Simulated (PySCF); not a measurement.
# C5H11AsSi: what the fields show

Input file:

```
{"job": {"kind": "uv", "xc": "CAM-B3LYP", "basis": "def2-SVPD", "nstates": 8, "ntriplets": 3}, "charge": 0, "multiplicity": 1}
Si     2.345136     0.035425    -0.005439
C      0.704357     0.153447    -0.964110
C     -0.214812     1.256251    -0.397266
C     -0.756692     0.872648     0.937902
C     -1.530732    -0.199731     1.056771
C     -1.886195    -1.016356    -0.129540
As    -0.222067    -1.611685    -1.070039
H      2.071683    -0.290384     1.397137
H      3.176852    -1.007400    -0.619162
H      3.028676     1.332644    -0.089316
H      0.940132     0.430486    -2.001203
H     -1.048290     1.410817    -1.095938
H      0.339061     2.196094    -0.333274
H     -0.480295     1.466930     1.796189
H     -1.897270    -0.518996     2.023352
H     -2.487138    -1.887897     0.139317
H     -2.454516    -0.425578    -0.858197
H      0.363352    -2.190400     0.201160
```

Run with:

```sh
OMP_NUM_THREADS=1 python probes_run.py task.json out
```

Geometry: GFN2-xTB.

All numbers below come from PySCF 2.14.0, CAM-B3LYP/def2-SVPD, SCF density, gas phase.

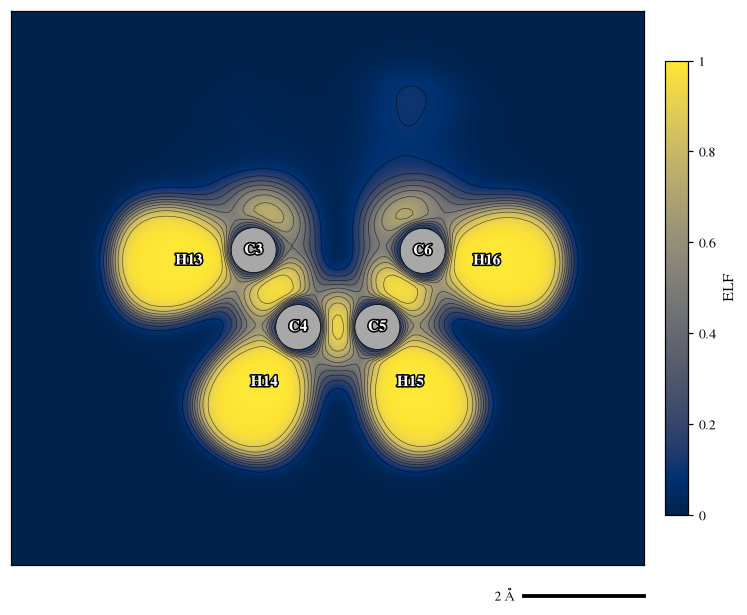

Figure 1. Electron localisation function on the plane of atoms C5, C6 and H16. Grey discs cover the atomic cores.

Q: Describe what can be read from this map.

A: Atoms in the plane: C and H.
C–C (1.33 Å): the ELF peaks at about 0.95 between the atoms; a short, multiple covalent bond.
C–H (1.08 Å): the ELF climbs to about 1 towards the hydrogen, as it does in any bond to H; an ordinary covalent bond to hydrogen.
C–C (1.48 Å): the ELF peaks at about 0.95 between the atoms: a covalent bond.

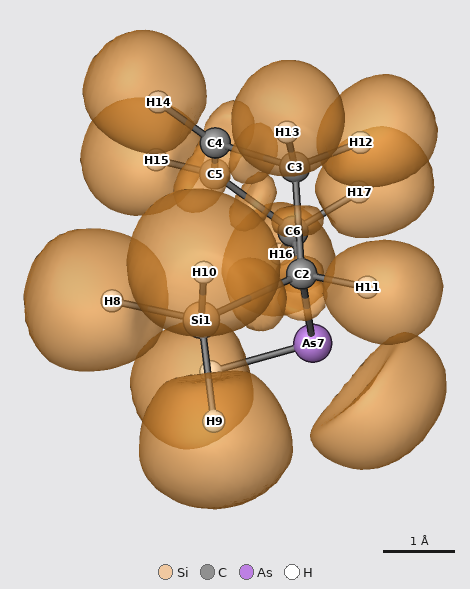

Figure 2. Isosurface of the ELF at 0.85 (orange), seen at an oblique angle. Core shells and regions of very low density are left out.

Q: What do the ELF domains correspond to?

A: The surface consists of two regions between bonded As–C atoms (shared pairs), four regions between bonded C–C atoms (shared pairs), one region between bonded C–Si atoms (shared pairs), eleven regions around hydrogen nuclei and one lobe on As, pointing away from the bonds (lone pairs). Along the contacts the grid gives the following. C–Si (1.90 Å): the ELF peaks at about 0.95 between the atoms: localised, covalent bonding.

Time and hardware: the TDDFT CAM-B3LYP/def2-SVPD run behind this (18 atoms in its input) took 2.7 min of wall time on one thread of Arm Neoverse N1, with a peak memory of 1.2 GiB. The host was shared with other jobs, which can slow a run.
